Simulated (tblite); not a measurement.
# C2H10NSSi2: geometry relaxation (part 1 of 4)

The run: geometry relaxation of C2H10NSSi2, multiplicity 2. Method and program: GFN2-xTB geometry optimisation, gas phase (tblite 0.8.0).

It belongs to a series of runs on one base structure; here: H added to N.

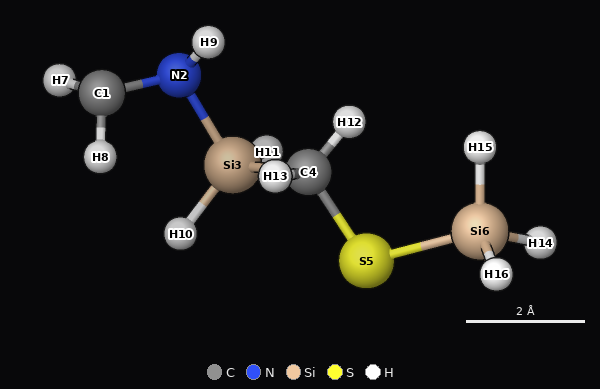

Fig. 1: The structure as given in the input (ball-and-stick view, seen at a tilt; atoms are numbered from 1 in the order of the input).

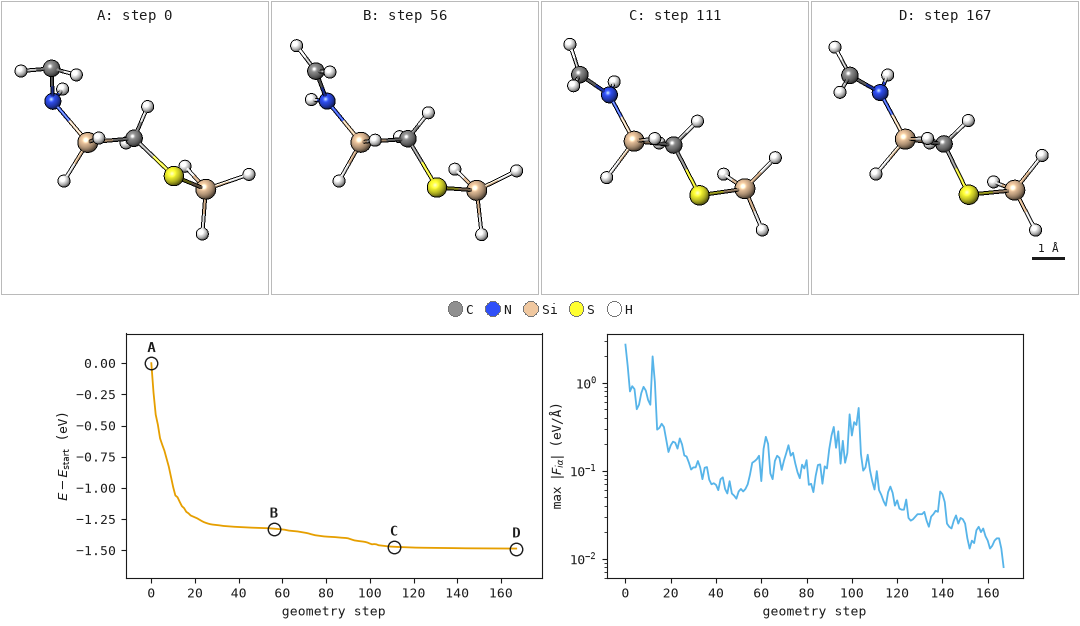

Fig. 2: Frames of the relaxation (ball-and-stick view, seen at a tilt) above the curves, on which the letters mark them (steps are counted from 0).

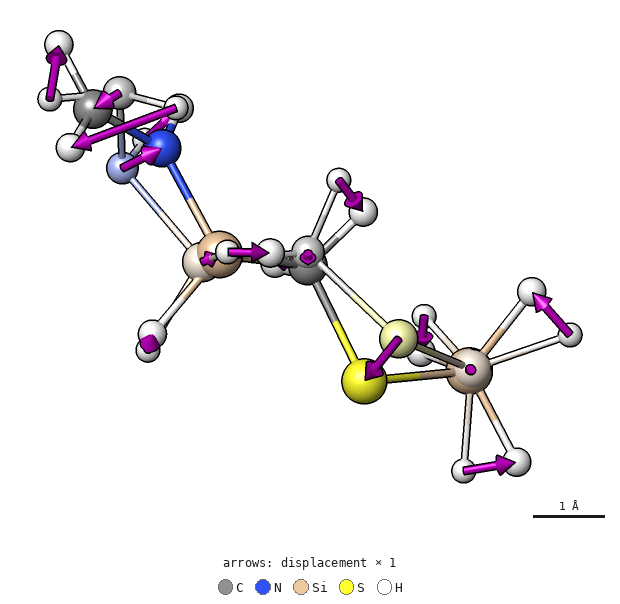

Fig. 3: Start (faint) and end (solid) with the displacements as pink arrows, at true length (ball-and-stick view, seen at a tilt). The two geometries are laid on each other by the best rigid fit. The largest move after the best rigid fit is that of H8, 1.62 Å. Largest moves by element: H 1.62 Å, S 0.89 Å, N 0.73 Å, C 0.47 Å, Si 0.29 Å. Among the contacts that change: N2–Si3 1.822 → 1.729 Å, C1–N2 1.444 → 1.366 Å, C1–H7 1.122 → 1.069 Å, C1–H8 1.107 → 1.068 Å. Among the angles that change: C1–N2–Si3 110.4° → 125.8°, H7–C1–H8 107.6° → 121.5°, N2–C1–H7 106.9° → 120.3°. After 167 geometry steps the energy has fallen by 1.485 eV. Largest force component: 2.7 eV/Å at the start, 0.008 eV/Å at the end. (Atoms are counted from 1 in the order of the input.)

The input that produced these results follows, with the program's output.

Input file:
```
{"job": {"kind": "relax", "xc": "GFN2-xTB", "basis": "xTB"}, "charge": 0, "multiplicity": 2}
C     -3.422000     0.090900     0.441500
N     -2.376000    -0.251100    -0.493000
Si    -0.975900    -1.028100     0.375700
C      0.383400     0.247700     0.356400
S      1.866500    -0.325100     1.239500
Si     3.524100     0.659800     0.264800
H     -4.246100    -0.655700     0.295700
H     -3.008100    -0.062200     1.457100
H     -2.068300     0.609200    -0.977600
H     -1.339600    -1.422800     1.746500
H     -0.653200    -2.214600    -0.443100
H      0.690100     0.512500    -0.673500
H     -0.019700     1.130300     0.927200
H      4.452100    -0.352700    -0.274900
H      3.003100     1.443100    -0.876800
H      4.181900     1.627700     1.158100
```

The first line tells a small driver script what to run in tblite; the rest is the geometry in Å.

Run as:
```bash
OMP_NUM_THREADS=1 python <driver script> task.json out
```

Log:
```
step      E/eV     max force
  0    -514.84350    2.779
  1    -515.07800    1.660
  2    -515.25522    0.904
  3    -515.33678    1.013
  4    -515.44573    0.925
  5    -515.49712    0.645
  6    -515.54531    0.695
  7    -515.60753    0.943
  8    -515.67293    0.996
  9    -515.75351    0.880
 10    -515.83651    0.825
 11    -515.90316    0.641
 12    -515.91769    2.031
 13    -515.95477    1.188
 14    -515.98909    0.359
 15    -516.00489    0.342
 16    -516.03437    0.370
 17    -516.04636    0.362
 18    -516.06366    0.254
 19    -516.07111    0.198
 20    -516.07914    0.226
 21    -516.08676    0.321
 22    -516.09720    0.339
 23    -516.10733    0.239
 24    -516.11642    0.280
 25    -516.12309    0.212
 26    -516.12878    0.235
 27    -516.13346    0.196
 28    -516.13649    0.141
 29    -516.13844    0.103
 30    -516.14021    0.130
 31    -516.14236    0.157
 32    -516.14524    0.159
 33    -516.14752    0.129
 34    -516.14895    0.097
 35    -516.15002    0.112
 36    -516.15136    0.125
 37    -516.15296    0.103
 38    -516.15418    0.091
 39    -516.15518    0.073
 40    -516.15600    0.078
 41    -516.15681    0.078
 42    -516.15771    0.091
 43    -516.15873    0.089
 44    -516.15974    0.089
 45    -516.16064    0.073
 46    -516.16130    0.095
 47    -516.16180    0.057
 48    -516.16224    0.053
 49    -516.16281    0.051
 50    -516.16336    0.060
 51    -516.16410    0.070
 52    -516.16480    0.076
 53    -516.16544    0.077
 54    -516.16619    0.078
 55    -516.16746    0.097
 56    -516.16935    0.144
 57    -516.17084    0.158
 58    -516.17187    0.163
 59    -516.17358    0.152
 60    -516.17511    0.079
 61    -516.17771    0.218
 62    -516.18103    0.275
 63    -516.18487    0.229
 64    -516.18652    0.119
 65    -516.18783    0.081
 66    -516.18922    0.140
 67    -516.19174    0.166
 68    -516.19461    0.146
 69    -516.19749    0.131
 70    -516.20053    0.139
 71    -516.20383    0.198
 72    -516.20784    0.240
 73    -516.21320    0.204
 74    -516.21752    0.181
 75    -516.22197    0.143
 76    -516.22438    0.122
 77    -516.22675    0.103
 78    -516.22882    0.117
 79    -516.23137    0.106
 80    -516.23297    0.148
 81    -516.23396    0.075
 82    -516.23471    0.086
 83    -516.23551    0.064
 84    -516.23683    0.091
 85    -516.23858    0.119
 86    -516.24031    0.128
 87    -516.24168    0.087
 88    -516.24276    0.113
 89    -516.24402    0.115
 90    -516.24647    0.191
 91    -516.25262    0.266
 92    -516.25813    0.333
 93    -516.26349    0.188
 94    -516.26644    0.321
 95    -516.26869    0.140
 96    -516.27054    0.228
 97    -516.27302    0.133
 98    -516.27610    0.190
 99    -516.28104    0.569
100    -516.28848    0.276
101    -516.29468    0.502
102    -516.29282    0.507
103    -516.29492    0.673
104    -516.30205    0.193
105    -516.30427    0.107
106    -516.30610    0.160
107    -516.30855    0.207
108    -516.31117    0.127
109    -516.31242    0.097
110    -516.31347    0.080
111    -516.31440    0.144
112    -516.31505    0.079
113    -516.31594    0.070
114    -516.31670    0.055
115    -516.31721    0.052
116    -516.31794    0.058
117    -516.31884    0.066
118    -516.31972    0.056
119    -516.32026    0.054
120    -516.32073    0.069
121    -516.32119    0.059
122    -516.32164    0.049
123    -516.32197    0.042
124    -516.32215    0.061
125    -516.32236    0.033
126    -516.32252    0.032
127    -516.32277    0.029
128    -516.32289    0.034
129    -516.32311    0.036
130    -516.32329    0.043
131    -516.32356    0.045
132    -516.32387    0.040
133    -516.32419    0.037
134    -516.32442    0.029
135    -516.32454    0.032
136    -516.32462    0.036
137    -516.32473    0.044
138    -516.32494    0.038
139    -516.32528    0.064
140    -516.32570    0.058
141    -516.32612    0.056
142    -516.32636    0.036
143    -516.32649    0.026
144    -516.32660    0.026
145    -516.32674    0.028
146    -516.32689    0.033
147    -516.32707    0.029
148    -516.32729    0.035
149    -516.32752    0.033
150    -516.32768    0.027
151    -516.32776    0.019
152    -516.32781    0.017
153    -516.32785    0.017
154    -516.32791    0.017
155    -516.32799    0.022
156    -516.32808    0.029
157    -516.32817    0.028
158    -516.32826    0.023
159    -516.32833    0.019
160    -516.32837    0.016
161    -516.32840    0.017
162    -516.32844    0.017
163    -516.32850    0.021
164    -516.32857    0.017
165    -516.32863    0.017
166    -516.32867    0.015
167    -516.32869    0.009
```

Trajectory as extended XYZ (Å, eV, eV/Å), 51 of the 168 frames kept, from step=0 to step=167:
```
16
Properties=species:S:1:pos:R:3:forces:R:3 step=0 energy=-514.84350
C    -3.4220    0.0909    0.4415    0.5680  -2.7180   0.1110
N    -2.3760   -0.2511   -0.4930    0.8920   1.0290   1.1000
Si   -0.9759   -1.0281    0.3757   -1.0370  -0.5850  -1.0150
C     0.3834    0.2477    0.3564    0.1800   1.1560   0.0730
S     1.8665   -0.3251    1.2395    0.4540  -0.0590   0.0550
Si    3.5241    0.6598    0.2648    0.1650   0.2750  -0.3980
H    -4.2461   -0.6557    0.2957    0.1460   1.3330  -0.0710
H    -3.0081   -0.0622    1.4571   -0.9150   0.8150  -0.1790
H    -2.0683    0.6092   -0.9776   -0.3890  -0.8330  -0.0450
H    -1.3396   -1.4228    1.7465    0.1390   0.0620  -0.2030
H    -0.6532   -2.2146   -0.4431   -0.0650   0.2310   0.1540
H     0.6901    0.5125   -0.6735   -0.2830   0.1080   0.6460
H    -0.0197    1.1303    0.9272    0.6360  -0.4240  -0.7350
H     4.4521   -0.3527   -0.2749   -0.2710   0.1660   0.2740
H     3.0031    1.4431   -0.8768   -0.0600  -0.2420   0.2630
H     4.1819    1.6277    1.1581   -0.1600  -0.3130  -0.0310
16
Properties=species:S:1:pos:R:3:forces:R:3 step=3 energy=-515.33678
C    -3.3802   -0.0421    0.4524   -0.1100   0.0210   0.2210
N    -2.3165   -0.2167   -0.4232    0.1610  -0.0460   0.0840
Si   -1.0023   -1.0424    0.3330    0.9150  -0.0240   0.4340
C     0.3884    0.2658    0.3631    0.1200  -0.4620   0.0840
S     1.8937   -0.3238    1.2361    0.0730   0.0480  -0.1130
Si    3.5306    0.6734    0.2464   -0.0840  -0.0250   0.0710
H    -4.2718   -0.5942    0.2767   -0.6110   0.0740  -0.4370
H    -3.0686   -0.0123    1.4730   -0.3820   0.1750   0.6280
H    -2.0933    0.5769   -0.9984   -0.2640   0.0220  -0.4430
H    -1.3283   -1.4177    1.7236    0.1160   0.0200  -0.2650
H    -0.6560   -2.2115   -0.4429    0.0370  -0.2390  -0.2130
H     0.6772    0.5282   -0.6453    0.0490   0.1790  -0.1150
H     0.0158    1.1313    0.8937    0.1390   0.3290   0.0410
H     4.4368   -0.3449   -0.2570    0.0220  -0.0760   0.0700
H     2.9942    1.4312   -0.8665   -0.1890   0.0580  -0.1510
H     4.1726    1.6077    1.1588    0.0070  -0.0540   0.1070
16
Properties=species:S:1:pos:R:3:forces:R:3 step=7 energy=-515.60753
C    -3.3805   -0.1779    0.5170   -0.0660   0.3490  -0.2890
N    -2.2491   -0.1663   -0.2988   -0.1030   0.0980   0.3990
Si   -0.8837   -1.0621    0.3374   -0.6560   0.1700  -0.3100
C     0.4488    0.2682    0.3731    0.0260   0.2470  -0.1920
S     1.9366   -0.3273    1.2243    0.0970  -0.1180   0.1140
Si    3.5261    0.6888    0.2312    0.1710   0.0630  -0.0970
H    -4.3614   -0.4771    0.1658    0.3670   0.3140  -0.1170
H    -3.2295    0.0541    1.5626   -0.1990  -0.3350  -0.2250
H    -2.1971    0.4971   -1.0860   -0.3440  -0.7630   0.4340
H    -1.2911   -1.4238    1.6824    0.1590  -0.1400   0.1740
H    -0.6412   -2.2567   -0.4879    0.1580   0.1920   0.0650
H     0.6835    0.5677   -0.6411    0.3010  -0.0280  -0.1860
H     0.0874    1.1680    0.8711    0.0520  -0.0650   0.1970
H     4.4312   -0.3565   -0.2270    0.0190   0.0450  -0.0200
H     2.9445    1.4306   -0.8870    0.0200  -0.0550   0.0770
H     4.1681    1.5820    1.1864   -0.0020   0.0260  -0.0250
16
Properties=species:S:1:pos:R:3:forces:R:3 step=10 energy=-515.83651
C    -3.4410   -0.1450    0.5382    0.1580   0.1840  -0.0460
N    -2.2585   -0.1204   -0.1622    0.2260   0.0880  -0.1140
Si   -0.8486   -1.0469    0.3274   -0.4000   0.0540   0.1150
C     0.5121    0.3142    0.3444   -0.5230  -0.6380  -0.0200
S     1.9712   -0.3507    1.2299   -0.0020   0.1960  -0.3130
Si    3.5434    0.7023    0.2161    0.0910  -0.0540   0.0610
H    -4.3596   -0.3421    0.0413   -0.3330   0.1300  -0.1450
H    -3.3851    0.0139    1.5914   -0.1100  -0.2760   0.1570
H    -2.3434    0.3040   -1.0850    0.0590  -0.4600   0.1700
H    -1.2307   -1.4613    1.6938    0.2740   0.0470  -0.2920
H    -0.5933   -2.2664   -0.5209    0.0620   0.6290   0.3060
H     0.7556    0.5872   -0.6839    0.1880   0.0990   0.2870
H     0.1465    1.1780    0.9026    0.1560  -0.0160  -0.1790
H     4.4449   -0.3673   -0.2174   -0.0290   0.2160  -0.0460
H     2.9066    1.4298   -0.9016    0.2420  -0.1670   0.2910
H     4.1721    1.5798    1.2093   -0.0590  -0.0320  -0.2290
16
Properties=species:S:1:pos:R:3:forces:R:3 step=13 energy=-515.95477
C    -3.4889   -0.0778    0.5444   -0.4170   0.0070   0.1490
N    -2.2644   -0.0717   -0.0683   -0.5990   0.1050  -1.0210
Si   -0.8757   -1.0282    0.3323    0.4690   0.0640   0.3000
C     0.5031    0.2908    0.3167    0.2790   0.1740   0.1420
S     1.9913   -0.3506    1.1977   -0.2220  -0.1390  -0.1150
Si    3.5687    0.7043    0.2133   -0.1270  -0.1390   0.1550
H    -4.3714   -0.2141   -0.0640    0.1060   0.1490   0.3420
H    -3.5165   -0.0701    1.6145   -0.1000  -0.1730  -0.0620
H    -2.4475    0.0850   -1.0609    0.4830  -0.0360   0.2310
H    -1.1487   -1.4895    1.6801    0.0510  -0.0410   0.1920
H    -0.5453   -2.1876   -0.5064   -0.0050   0.1190  -0.0850
H     0.8374    0.6072   -0.6807   -0.2960  -0.1180   0.3300
H     0.2087    1.1709    0.9047   -0.0510  -0.1760  -0.3500
H     4.4584   -0.3499   -0.2214    0.2090  -0.0270  -0.1400
H     2.9119    1.4097   -0.8766    0.1210   0.0780  -0.0670
H     4.1711    1.5807    1.1981    0.0980   0.1530   0.0000
16
Properties=species:S:1:pos:R:3:forces:R:3 step=17 energy=-516.04636
C    -3.5078   -0.0314    0.5405    0.2540  -0.0060   0.0430
N    -2.2970   -0.0919   -0.1115    0.1030  -0.1980   0.0730
Si   -0.8816   -1.0072    0.3641   -0.2290   0.0230   0.0250
C     0.5014    0.2802    0.3319    0.0260   0.1220   0.0360
S     1.9675   -0.3700    1.1848    0.2030  -0.2460   0.1710
Si    3.5649    0.6840    0.2335    0.0810   0.0060  -0.0370
H    -4.3905   -0.2159   -0.0285   -0.3140   0.0980   0.0000
H    -3.4990   -0.1237    1.6105   -0.0350  -0.1080  -0.1650
H    -2.3932    0.0894   -1.0999   -0.0310  -0.0020  -0.0540
H    -1.1408   -1.4913    1.7072    0.0020   0.0190   0.1520
H    -0.5435   -2.1408   -0.4990    0.0020   0.0010  -0.1050
H     0.8135    0.5920   -0.6545   -0.0810  -0.0370  -0.2620
H     0.1888    1.1611    0.8750   -0.0680   0.2820   0.1380
H     4.4825   -0.3395   -0.2446    0.0400   0.0410   0.0070
H     2.9466    1.4124   -0.8689    0.0470   0.0140  -0.0180
H     4.1805    1.6016    1.1829   -0.0020  -0.0110  -0.0050
16
Properties=species:S:1:pos:R:3:forces:R:3 step=20 energy=-516.07914
C    -3.5160   -0.0067    0.5347   -0.1410  -0.1210  -0.0970
N    -2.3102   -0.1170   -0.1191   -0.0710  -0.1200  -0.1130
Si   -0.8952   -0.9958    0.3873    0.1730  -0.0620   0.0450
C     0.5067    0.2923    0.3415   -0.0580   0.0270   0.0350
S     1.9806   -0.4059    1.1891   -0.0430   0.1520  -0.1620
Si    3.5745    0.6751    0.2387   -0.0030   0.0080  -0.0160
H    -4.4253   -0.1743   -0.0206    0.0860   0.1620   0.0560
H    -3.5183   -0.1759    1.5944    0.0410  -0.0420  -0.0730
H    -2.3903    0.0553   -1.1150   -0.0610   0.0010   0.1370
H    -1.1244   -1.4933    1.7385   -0.0170   0.0750  -0.0080
H    -0.5366   -2.1071   -0.5086   -0.0570   0.0560   0.0020
H     0.8014    0.5799   -0.6686   -0.0780  -0.0810   0.1230
H     0.1877    1.1879    0.8764    0.1940   0.0080   0.0080
H     4.5042   -0.3287   -0.2550    0.0400   0.0080   0.0320
H     2.9682    1.4131   -0.8659    0.0100  -0.0220   0.0080
H     4.1854    1.6100    1.1759   -0.0150  -0.0490   0.0220
```

Cost: the GFN2-xTB geometry optimisation behind this (16 atoms in its input) took 1.4 s (wall time) on one thread of Arm Neoverse V1, with a peak memory of 0.17 GiB. The host was shared, so the time is rough.
